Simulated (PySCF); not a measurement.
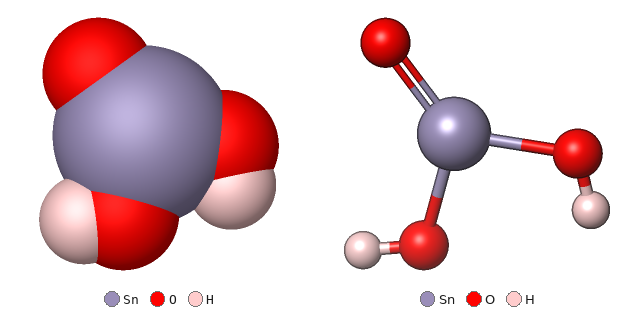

Two views of one molecule.

The geometry was computed by an optimisation with PBE0/def2-SVP with core potentials.

Describe the molecule.

The molecule is H₂O₃Sn. Its SMILES string is `[O]=[Sn]([OH])[OH]`. The point group is Cs. All atoms lie on one plane. Coordination: 1 Sn trigonal planar; 2 O bent.

More results for the same structure follow; atom numbers are the same in all pictures, views and colours differ.

## Shape

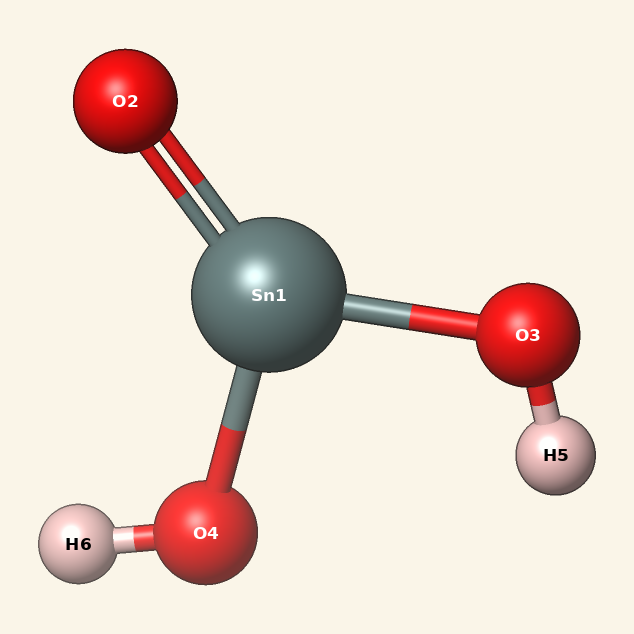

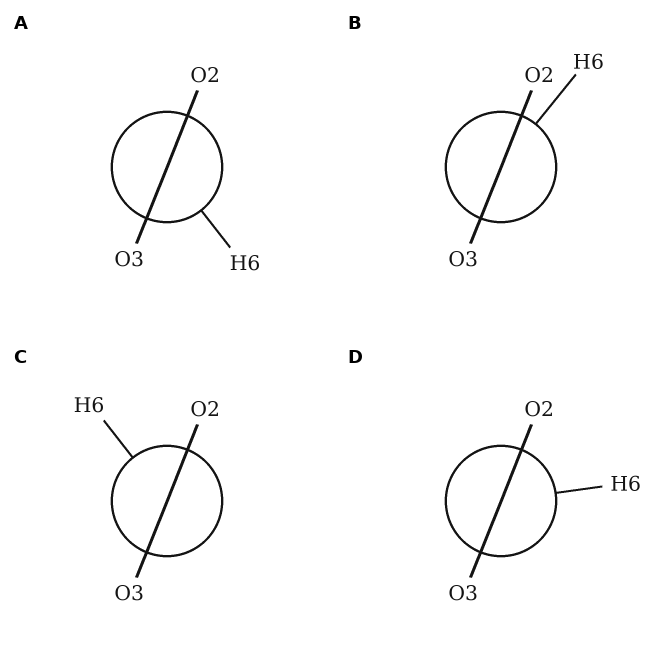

Distant atoms are faded towards the background colour. Bonds that would overlap in a projection are set slightly apart.

Which Newman projection shows the view along Sn1–O4, with Sn1 in front?

Answer. B. The torsion angle O3–Sn1–O4–H6 is 180°, antiperiplanar (anti).

## Electronic properties

Level of theory: RKS-based PBE0, Sn def2-SVP with ECP28, O def2-SVP, H def2-SVP; scalar-relativistic core potentials; density fitting (PySCF 2.14.0).

Computed properties:

- dipole moment: 3.31 D
- HOMO energy (Kohn–Sham orbital): −7.78 eV
- LUMO energy (Kohn–Sham orbital): −2.51 eV
- HOMO–LUMO gap: 5.26 eV
- mean static polarisability: 38.6 bohr³
- ideal-gas entropy at 298 K (rigid rotor, harmonic): 328.7 J/(mol K)
- harmonic zero-point energy: 76.2 kJ/mol

## Bond orders

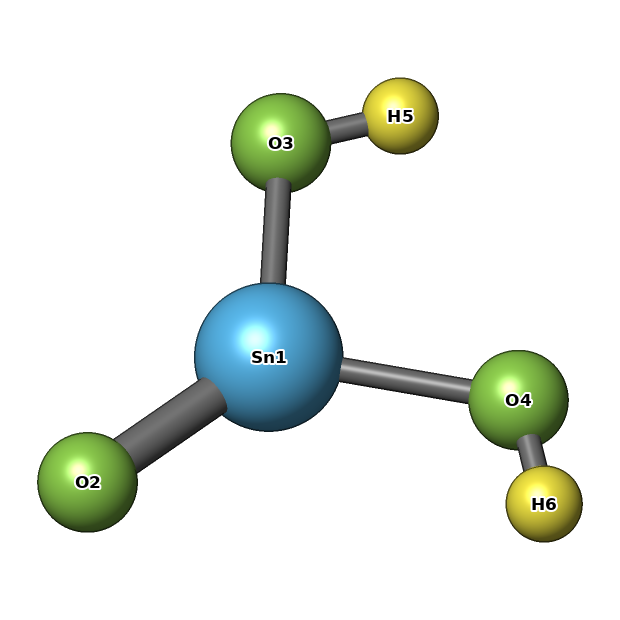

The thickness of each stick grows with its Mayer bond order. Computed with PBE0/def2-SVP, core potentials on Sn (PySCF 2.14.0).

Which bond has the highest Mayer bond order?

Answer. Sn1–O2, 1.86, at a length of 1.838 Å.

List the Mayer bond orders of Sn1–O2, Sn1–O3, Sn1–O4, O3–H5, O4–H6.

| bond | Mayer order | length (Å) |
| --- | --- | --- |
| Sn1–O2 | 1.86 | 1.838 |
| Sn1–O3 | 1.02 | 1.960 |
| Sn1–O4 | 0.98 | 1.974 |
| O3–H5 | 0.95 | 0.968 |
| O4–H6 | 0.96 | 0.966 |

## Thermal motion

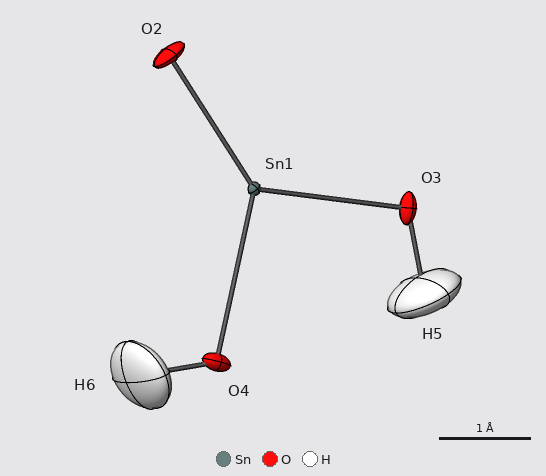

Displacement ellipsoids at the 50 % level, enlarged 1.5 times, from the internal vibrations of the free molecule (harmonic, no overall translation or rotation; no half-axis is drawn under 0.075 Å). Vibrations computed with RKS-based PBE0, Sn def2-SVP with ECP28, O def2-SVP, H def2-SVP; scalar-relativistic core potentials; density fitting (PySCF 2.14.0). Temperature: 200 K.

Give the displacement parameters, one line for each set of equivalent atoms.

```tsv
atom	U_eq (Å²)	rms amplitudes (Å)
Sn1	0.00034	0.013, 0.018, 0.023
O2	0.0050	0.036, 0.071, 0.094
O3	0.0035	0.041, 0.050, 0.079
O4	0.0033	0.041, 0.048, 0.077
H5	0.0311	0.087, 0.178, 0.233
H6	0.0316	0.087, 0.175, 0.238
```

## Charges

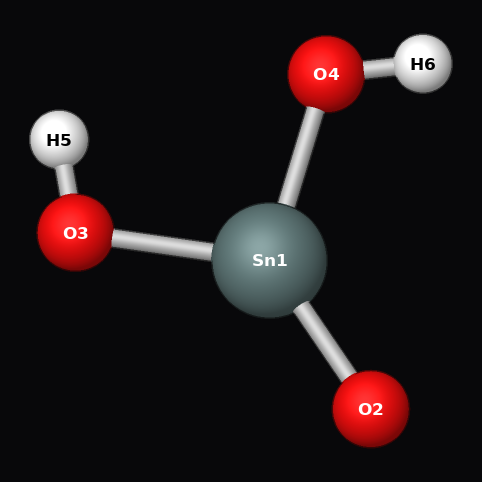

The questions are on atomic polar tensor charges. Method: RKS-based PBE0, Sn def2-SVP with ECP28, O def2-SVP, H def2-SVP; scalar-relativistic core potentials; density fitting (PySCF 2.14.0).

Which atom carries the highest charge (most positive or least negative)?

Answer. Sn1 (1.50 e).

And the lowest?

Answer. O4 (−0.75 e).

List the atomic polar tensor charges.

```json
{"atom": "Sn1", "value (e)": "1.50"}
{"atom": "O2", "value (e)": "−0.59"}
{"atom": "O3", "value (e)": "−0.71"}
{"atom": "O4", "value (e)": "−0.75"}
{"atom": "H5", "value (e)": "0.28"}
{"atom": "H6", "value (e)": "0.28"}
```

Timing: the PySCF run behind this (6 atoms in its input) needed 68 s of wall time on 2 threads of Arm Neoverse V2. The host was shared with other jobs, which can slow a run.
